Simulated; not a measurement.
**Geometry relaxation, with input and output: Zn4O5 (part 1 of 4)**

The run: geometry relaxation of Zn4O5 (slab, 9 atoms in the cell). Method and program: DFT PBE+D3(BJ), scalar-relativistic, plane waves, PAW, PAW set soft_1, spin-polarised.

The input holds or restrains some coordinates. Forces given for the steps count only the free coordinates. Figures and captions count atoms from 1; the log counts them from 0 in places.

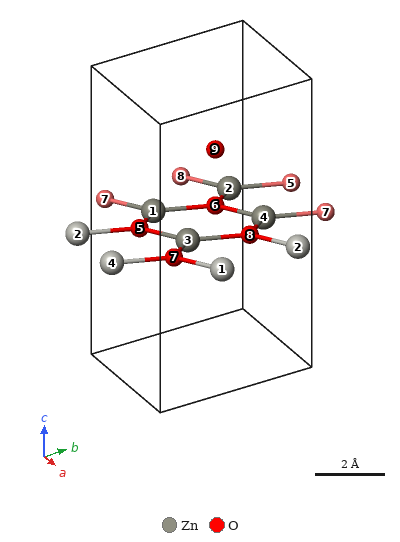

The structure as given in the input (ball-and-stick view of the cell of the calculation, with the vacuum cut short, seen slightly off an axis; neighbours outside the cell are drawn fainter; atoms are numbered from 1 in the order of the input). An atom can appear more than once, as a periodic image.

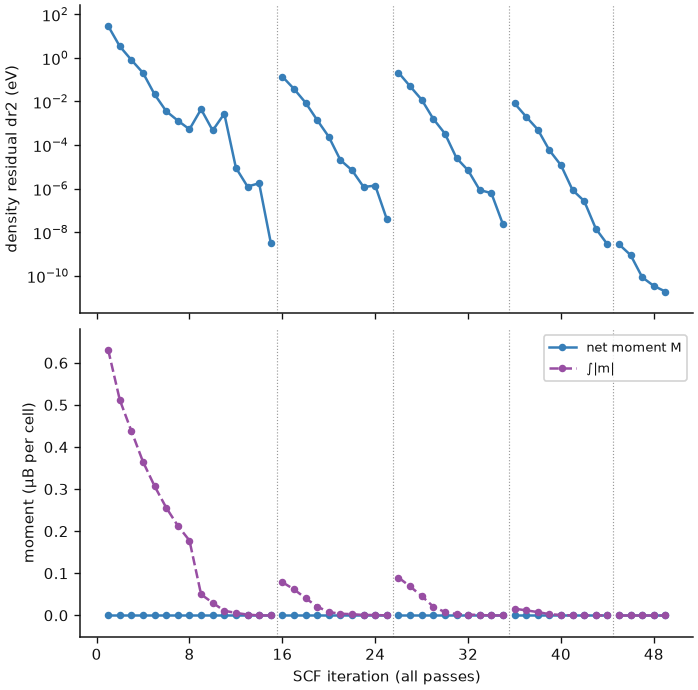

Convergence of the self-consistent field: density residual dr2 and magnetic moment against the SCF iteration. The dotted lines part the SCF passes of the relaxation: geometry steps, rejected trials and re-solves on a re-selected basis. The 5 passes take 5 to 15 iterations each, 49 in all. The net moment stays at 0.0 μB per cell, and ∫|m| falls to zero.

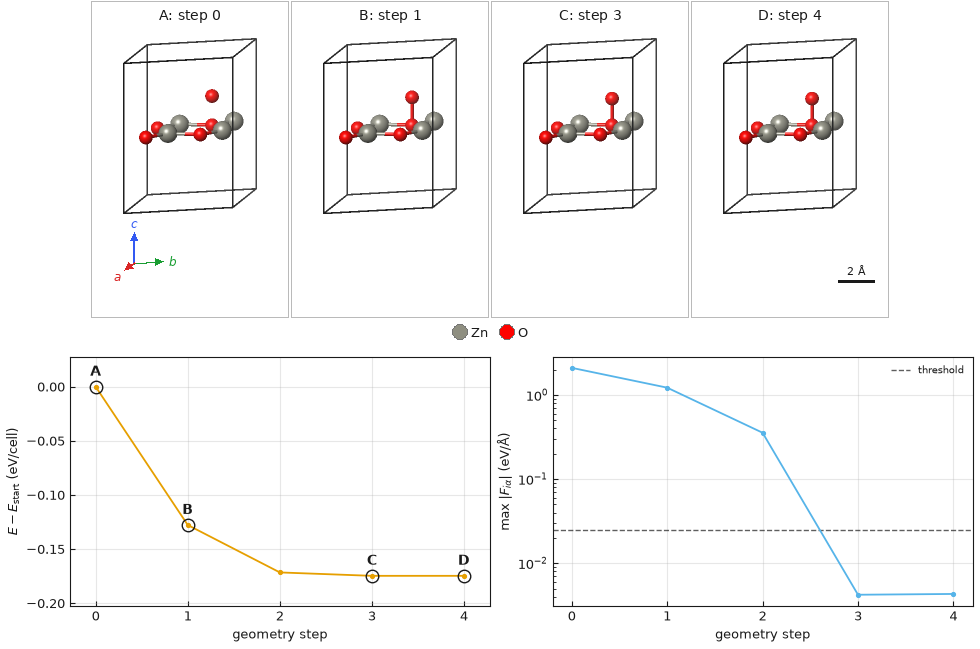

Frames of the restrained relaxation (ball-and-stick view of the cell of the calculation, with the vacuum cut short, seen slightly off an axis) above the curves, on which the letters mark them (the first geometry is step 0 here and step 1 in the log).

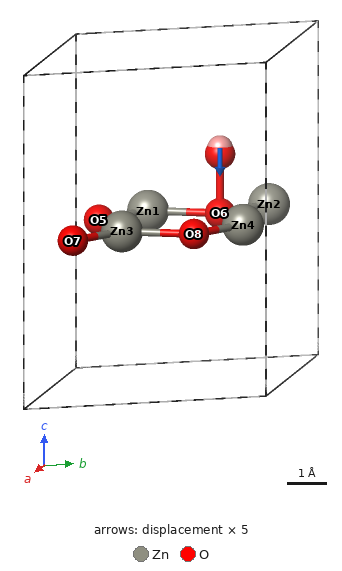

Start (faint) and end (solid) with the displacements as blue arrows, magnified 5 times (ball-and-stick view of the cell of the calculation, with the vacuum cut short, seen slightly off an axis). The energy falls by 0.175 eV per cell of the calculation in 4 geometry steps. Largest force component: 2.1 eV/Å at the start, 0.0043 eV/Å at the end. O9 moves most: 0.15 Å. Zn stays in place. The cell stays as it was. Distances before and after: O6–O9 1.691 → 1.542 Å. (Atoms are counted from 1 in the order of the input.)

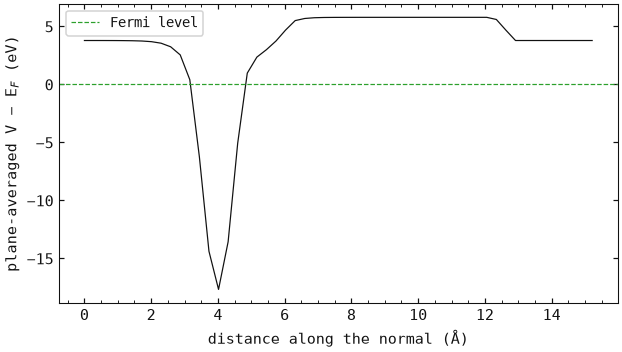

Plane average of the electrostatic potential energy of an electron across the cell, from the Fermi level. The vacuum level lies 5.79 eV above the Fermi level on the upper side and 3.79 eV on the lower.

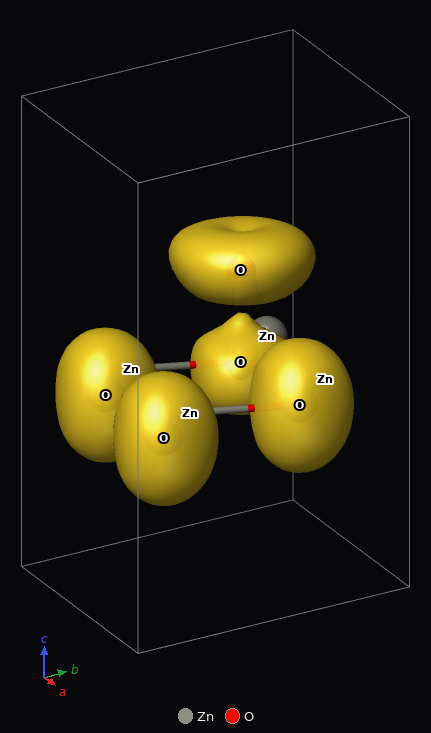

Isosurface of the electron localisation function at 0.6 (yellow), seen slightly off an axis. Core shells and regions of very low density are left out. Sticks mark near contacts. Profiles from the grid: Zn–O (1.89 Å): the ELF is about 0.25 at the midpoint. The fields are those of the smooth PAW valence density.

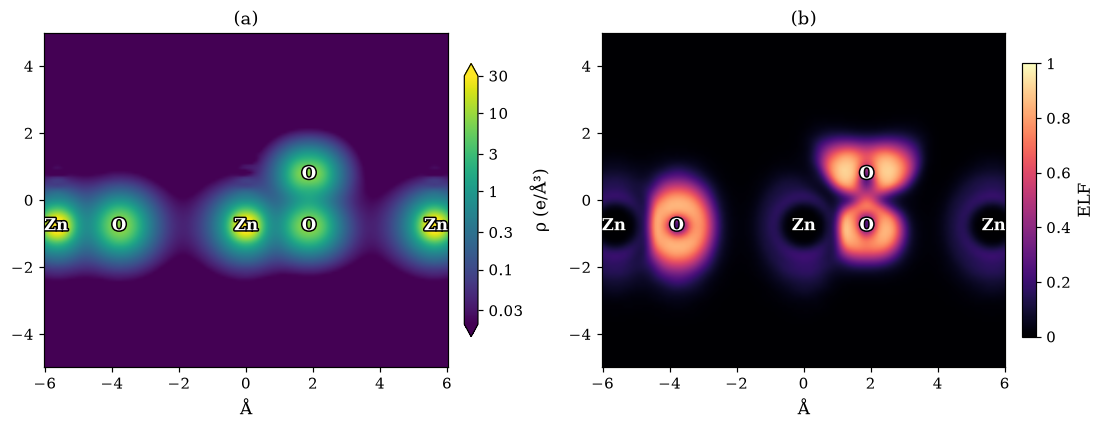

(a) valence charge density (pseudo); (b) electron localisation function on the (110) plane of the calculation cell, a cut from vacuum to vacuum. Zn–O (1.89 Å): ρ is about 0.72 e/Å³ halfway; the ELF is about 0.25 at the midpoint. The density dies away to nearly zero in the vacuum.

The input and output of the run follow.

### The input
```yaml
crystal:
  lattice:
    - [6.5437015268, 0.0, 0.0]
    - [-3.2718507634, 5.667011757, 0.0]
    - [0.0, 0.0, 15.5]
  atoms:
    - { symbol: Zn, position: [0.1666666667, 0.3333333333, 0.2580645161] }
    - { symbol: Zn, position: [0.1666666667, 0.8333333333, 0.2580645161] }
    - { symbol: Zn, position: [0.6666666667, 0.3333333333, 0.2580645161] }
    - { symbol: Zn, position: [0.6666666667, 0.8333333333, 0.2580645161] }
    - { symbol: O, position: [0.3333333333, 0.1666666667, 0.2580645161] }
    - { symbol: O, position: [0.3333333333, 0.6666666667, 0.2580645161] }
    - { symbol: O, position: [0.8333333333, 0.1666666667, 0.2580645161] }
    - { symbol: O, position: [0.8333333333, 0.6666666667, 0.2580645161] }
    - { symbol: O, position: [0.3333333333, 0.6666666667, 0.367149253], spin: 2.0 }
basis:
  ecutwfc: 420
kpoints:
  mp_grid: { grid: [6, 6, 1] }
hamiltonian:
  xc: pbe
  pseudopotentials: { kind: paw, paw: { folder: soft_1 } }
  dispersion: d3bj
scf:
  occupations: { method: gaussian, width: 0.05 }
output:
  forces: true
  eigenvalues: true
  populations: true
  write_density: true
  write_potential: true
  elf: true
  volumetric_format: npy
magnetization:
  spin_polarized: true
relax:
  adjacent_minimum: "off"
  f_tol: 0.025
  max_steps: 16
  constraints: [{ sites: [0, 1, 2, 3, 4, 5, 6, 7] }, { sites: [8], fix: xy }]
efield:
  axis: 3
  dipole_correction: true
  ramp_width: 0.04
```

Command:
```bash
dft run input.yaml --threads 4 --pin off --max-ram 12288MiB --backend cpu --events-out ev --progress --plain --runs-dir out
```

### The program's output
```
Engine: dft, aarch64-unknown-linux-gnu
Pseudopotentials: kind: paw
Pseudopotential: Zn, paw, valence charge 12, recommended cutoff 420 eV (normal), [file]
Pseudopotential: O, paw, valence charge 6, recommended cutoff 420 eV (normal), [file]
Functional definition: PBE
  parameter kappa = 0.804
  parameter beta = 0.06672455060314922
  exchange = pbe_x(kappa = kappa, mu = beta*pi^2/3)
  correlation = pbe_c(beta = beta)
Crystal: 9 atoms, lattice volume = 574.790 Å³
Basis set: ecut = 420 eV, 11127 PW (Γ), exchange–correlation on 90×90×216 points (8 copies of the dense FFT grid, shifted against one another)
Bands: 49, of which v1, the nominal top of the filled ones, is band 39 counted from 1 (38 counted from 0)
Symmetry: 6 space group operations
k-points: 7 of 36 (time reversal used)
Non-local potential: Zn, projectors of the file, l = 0: 2, l = 1: 2, l = 2: 3, l = 3: 1
Non-local potential: O, projectors of the file, l = 0: 2, l = 1: 2, l = 2: 1
PAW form: soft (Blöchl's): semilocal exchange-correlation on the pseudo side does not see the compensation charge
PAW one-centre angular grid: Zn, 590 points (default); XC on 64 Gauss nodes
PAW one-centre angular grid: O, 110 points (default); XC on 64 Gauss nodes
Initial density: superposition of atomic densities (neutral atoms: chi_scale 0, normalization atom)
Starting moments: Σ|m| = 2 μB on 1 of 9 sites
Initial wavefunctions: pseudopotential atomic-orbital guess
Functional: x = pbe(κ = 0.804, μ = 0.2195149727645171), c = pbe(β = 0.06672455060314922)
```

Cost: a run of the PBE+D3(BJ) relaxation behind this (9 atoms in its input) took 2.3 min of wall time on 4 threads of Arm Neoverse N1, with a peak memory of 1.1 GiB. The host was shared, so the time is rough. The program was a development build.
